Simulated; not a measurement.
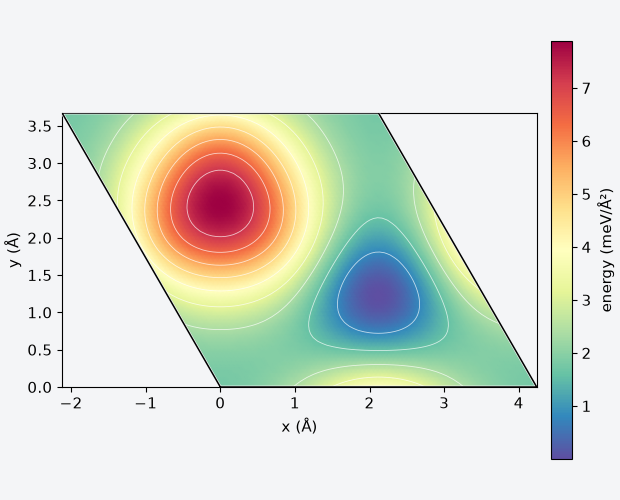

A bilayer with Bi on InP (4 atoms in the cell). 
- The upper layer of a bilayer is slid over the lower one; relaxed at each slide: the heights of all atoms; the origin of the map has Bi4 above In1.
- Places are given modulo a cell vector. The map is drawn in real space over the plane of the slide.
- The scan uses a 6 × 6 grid; 10 points were computed and 26 follow by symmetry.
- Energies: meV/Å², counted from the lowest grid point.
- These are results of DFT PBE+D3(BJ), scalar-relativistic, plane waves, PAW, not measurements. Settings: cutoff 420 eV, k-mesh 9×9×1, gaussian smearing 0.05 eV, no spin polarisation.

Drawn: a smooth colour map with a few white contour lines, the outline of one cell of the plane. Between grid points the surface is interpolated.

The lowest grid point is at (4/6, 2/6) of the cell vectors. A higher local minimum lies near (0/6, 0/6) of the cell vectors (1.8 meV/Å² above the lowest at that grid point). The highest grid point, (2/6, 4/6) of the cell vectors, lies 7.9 meV/Å² above the lowest. On the interpolated surface the easiest way out of the lowest well to the well at (0/6, 0/6) of the cell vectors passes a barrier of about 1.9 meV/Å². Facing atoms of the upper layer at the lowest point: Bi above a hollow; at the highest: Bi above P of a deeper plane. The relaxed distance between the facing planes is 2.85 Å at the lowest and 3.34 Å at the highest point.

The upper layer is now turned by 180 degrees about the normal; all else is set up alike.

What will the new map look like?

Answer. The minimum (interpolated where it lies between grid points) moves from (4/6, 2/6) of the cell vectors to (0/6, 0/6) of the cell vectors. The span from the lowest to the highest grid point grows from 7.9 to 10.5 meV/Å². The easiest pass out of the lowest well goes from about 1.9 to about 1.7 meV/Å² on the interpolated surfaces. Higher wells of the new map: (4/6, 2/6) of the cell vectors, 0.9 meV/Å² up (that grid point lay 0.0 meV/Å² up before). In the new map: facing atoms of the upper layer at the lowest point: Bi above In; at the highest: Bi above P of a deeper plane. The relaxed distance between the facing planes is 3.23 Å at the lowest and 3.52 Å at the highest point.

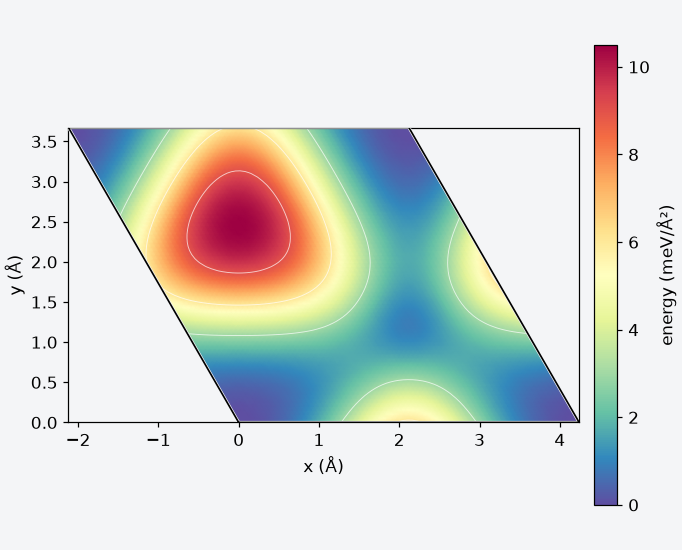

The map after the change, on a colour scale of its own. The picture shows a smooth colour map with a few white contour lines, the outline of one cell of the plane. Between grid points the surface is interpolated.

Of two timed runs behind this (inputs of 4 atoms), the shorter needed 19 min of wall time and the longer 22 min, on one thread of Arm Neoverse V2 or Intel Xeon Platinum 8175M (Skylake/Cascade Lake). Launch command: `dft run input.yaml --threads 1 --pin off --max-ram 3072MiB --backend cpu --events-out ev --progress --plain --runs-dir out`. The hosts were shared with other jobs. The program was a development build.
